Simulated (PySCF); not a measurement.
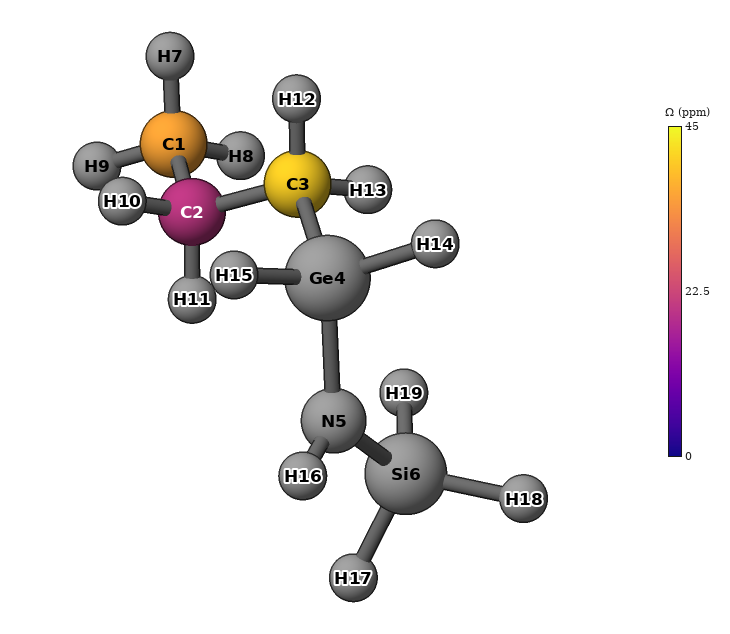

The C atoms are coloured by the span of their shielding tensor. The computed structure is the end point of a PBE0-D3(BJ)/def2-SVP optimisation. No frequency run is at hand to confirm it as a minimum. Properties computed with GIAO PBE0/pcSseg-1 NMR shielding, non-relativistic, IEF-PCM chloroform (PySCF 2.14.0). Principal shieldings σ11 ≤ σ22 ≤ σ33, span Ω = σ33 − σ11, skew κ = 3(σiso − σ22)/Ω.

Question. Which C atom has the most anisotropic shielding?

Answer. C3, with a span of 41 ppm.

Give the shielding tensors of the C atoms.

| atom | σ11 | σ22 | σ33 | σiso | Ω | κ |
| --- | --- | --- | --- | --- | --- | --- |
| C1 | 150.9 | 158.1 | 186.7 | 165.3 | 35.8 | 0.60 |
| C2 | 153.4 | 165.4 | 173.8 | 164.2 | 20.4 | −0.18 |
| C3 | 151.1 | 162.7 | 191.9 | 168.6 | 40.8 | 0.43 |

Shieldings and span in ppm.

Cost: the PBE0/pcSseg-1 NMR shielding run behind this (19 atoms in its input) took 47 s of wall time on one thread (processor not recorded).
